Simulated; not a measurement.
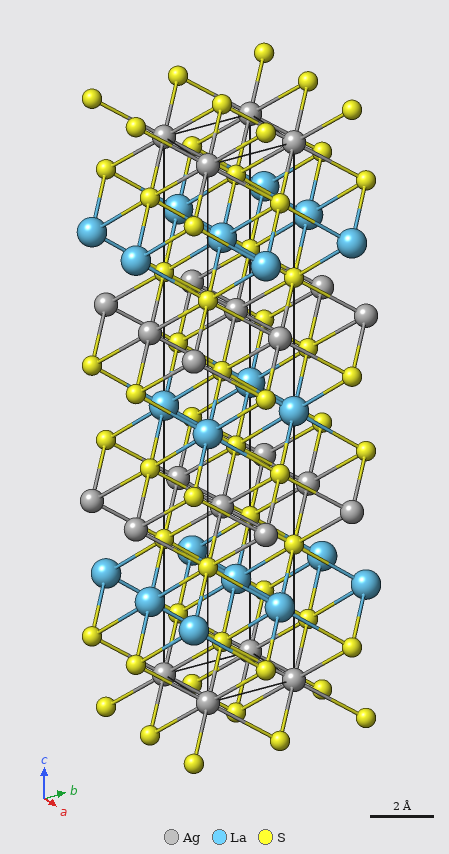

The image is a ball-and-stick drawing of a crystal, viewed slightly off an axis. The conventional unit cell is outlined; an atom on or near a face, edge or corner is repeated at each equivalent position. The bonded neighbours beyond the faces are included.

LaAgS₂, α-NaFeO₂ type, space group R-3m (No. 166), a = 4.260 Å, b = 4.260 Å, c = 17.788 Å, α = 90.00°, β = 90.00°, γ = 120.00°. It derives from a structure type filled with these elements by a generator (whether the compound takes this form wasn't checked). Earlier steps of the study may have refined or changed the cell and positions. The program was used for an electronic-structure calculation on it.

This one geometry was computed with an electronic-structure code (DFT, plane waves, PAW) at four levels of theory: PBE with spin-orbit coupling, r2SCAN, LDA and PBE. It was relaxed beforehand with r2SCAN.

**Which level gives the highest pressure at this volume, and what does that say about its equilibrium volume?**

Highest: PBE with spin-orbit coupling (0.2 GPa), r2SCAN (0.0 GPa) and PBE (0.2 GPa), which points to the largest equilibrium volume. Lowest, with the smallest volume: LDA (-5.6 GPa). Levels within 0.5 GPa of each other can't be told apart.

**How does the band gap change with the level of theory?**

LDA: a gap of 2.11 eV, indirect, though the smallest direct gap is only 4 meV larger; PBE with spin-orbit coupling: a gap of 2.23 eV, indirect, though the smallest direct gap is only 5 meV larger; PBE: a gap of 2.24 eV, indirect, though the smallest direct gap is only 4 meV larger; r2SCAN: a gap of 2.60 eV, indirect, though the smallest direct gap is only 4 meV larger.

**Collect the results in a table.**

| level | cutoff (eV) | k-mesh of the run's cell | gap (eV) | pressure (GPa) |
| --- | --- | --- | --- | --- |
| PBE with spin-orbit coupling | 420 | 8×8×8 | 2.23 | 0.2 |
| r2SCAN | 500 | 8×8×8 | 2.60 | 0.0 |
| LDA | 420 | 8×8×8 | 2.11 | -5.6 |
| PBE | 420 | 8×8×8 | 2.24 | 0.2 |

Gaps are taken on the k-mesh, the band path or extra points of each run.

Cost: 4 timed runs behind this (inputs of 4 atoms) needed 8.6 to 54 s of wall time each, on 2 threads of Intel Xeon at 2.7 GHz. For example: PBE band structure, 8.6 s; LDA single point, 9.7 s; r2SCAN single point, 20 s. Launch command: `dft run input.yaml --threads 2 --pin off --max-ram 2211MiB --backend cpu --events-out ev --progress --plain --runs-dir out`. The times give a sense of scale, and aren't a controlled comparison. The hosts were shared, and the program was a development build.
